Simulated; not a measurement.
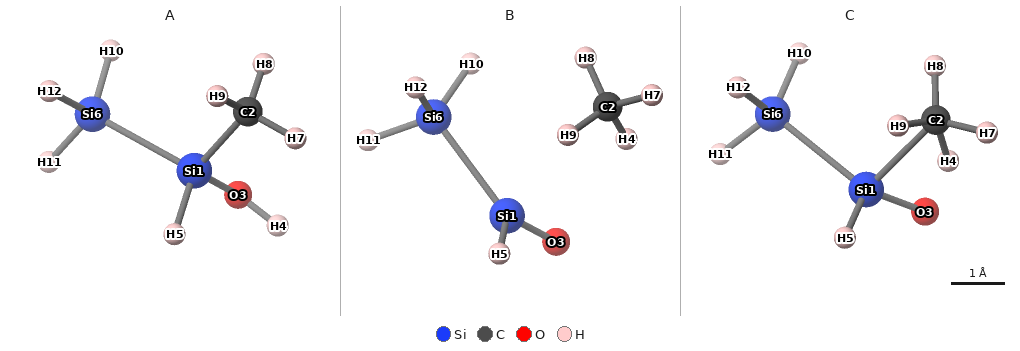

Three geometries of CH₈OSi₂: a saddle point and the two minima that it joins, in shuffled order. A ball-and-stick model, seen at a tilt. Sticks join atoms that are closer than about 1.2 times the sum of their covalent radii (a little more with hydrogen).

Stationary points at PBE0-D4/def2-TZVP, single-point energies with CCSD(T)/CBS (def2-TZVPP where no basis is named). The energies are electronic, without zero-point or thermal terms, and both ends are the minima reached downhill from the saddle, with any fragments still in contact. CCSD(T)/CBS stands for a frozen-core estimate: MP2 correlation extrapolated from def2-TZVPP and def2-QZVPP, CCSD(T) minus MP2 from the smaller set.

Question: Identify the saddle point and describe the reaction.

Answer: Frame C is the saddle point. Counted by bonded pieces, A holds CH₈OSi₂ and B holds CH₄ + Si₂H₄O. From A over the saddle to B, a bond forms: C2–H4 (3.24 → 1.33 → 1.09 Å). Bonds break: Si1–C2 (1.87 → 2.12 → 3.20 Å), O3–H4 (0.96 → 1.44 → 2.97 Å). The saddle has one imaginary mode, 1452i cm⁻¹. With CCSD(T)/CBS the barrier is 3.00 eV from A and 1.26 eV from B, and B lies 1.74 eV above A.

Cost: 3 of the runs behind this (PBE0-D4/def2-TZVP vibrational analysis; inputs of 12 atoms) took 2 min of wall time each, on 4 threads (processor not recorded). The program was a development build.
